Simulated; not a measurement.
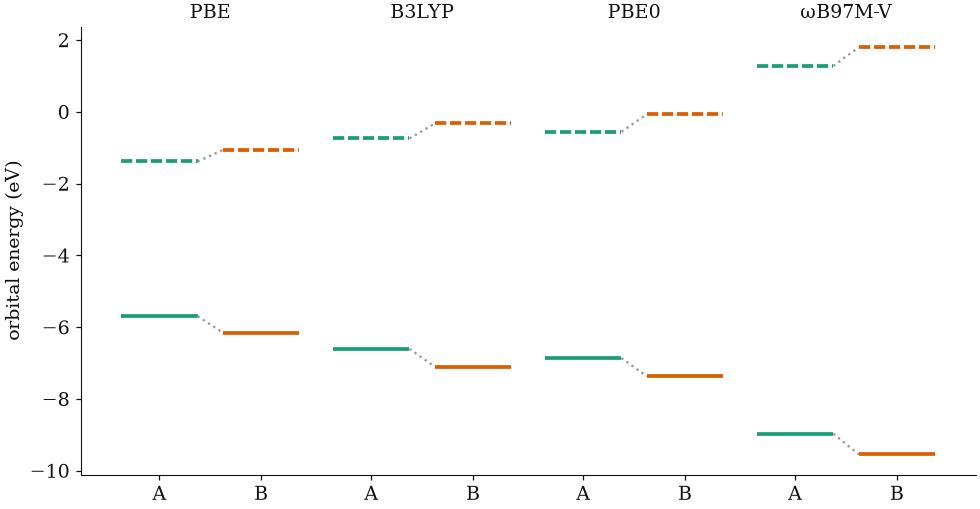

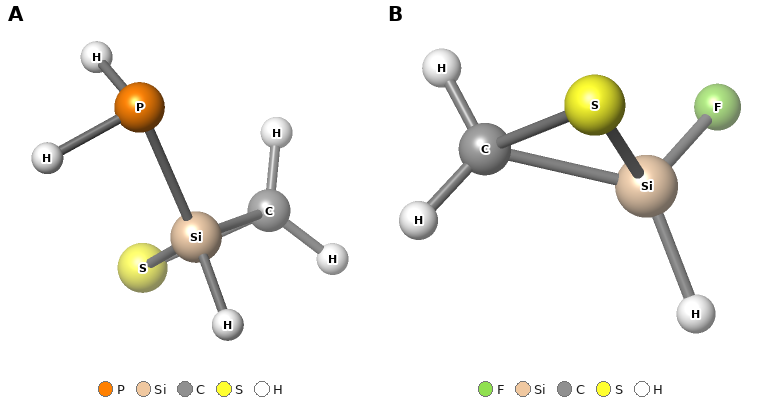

One change: A, CH₅PSSi (SMILES P[Si@@H]1CS1), becomes B, CH₃FSSi (SMILES F[Si@@H]1CS1). PH₂ on Si is replaced by F. HOMO (solid) and LUMO (dashed) computed in def2-TZVPP at PBE0-D4/def2-TZVP geometries, both minima by their frequencies, gas phase. Empty levels above zero depend strongly on the basis.

What does the change do to HOMO and LUMO?

Answer. PBE: the HOMO falls by 0.46 eV, the LUMO rises by 0.32 eV, and the separation goes from 4.31 to 5.09 eV. B3LYP: the HOMO falls by 0.50 eV, the LUMO rises by 0.42 eV, and the separation goes from 5.86 to 6.78 eV. PBE0: the HOMO falls by 0.51 eV, the LUMO rises by 0.49 eV, and the separation goes from 6.31 to 7.30 eV. ωB97M-V: the HOMO falls by 0.57 eV, the LUMO rises by 0.52 eV, and the separation goes from 10.25 to 11.34 eV.

Do the functionals agree on the effect?

Answer. They agree on the direction for both levels; the HOMO shift lies between −0.57 and −0.46 eV and the LUMO shift between 0.32 and 0.52 eV, while the separations themselves differ by up to 6.3 eV between functionals.
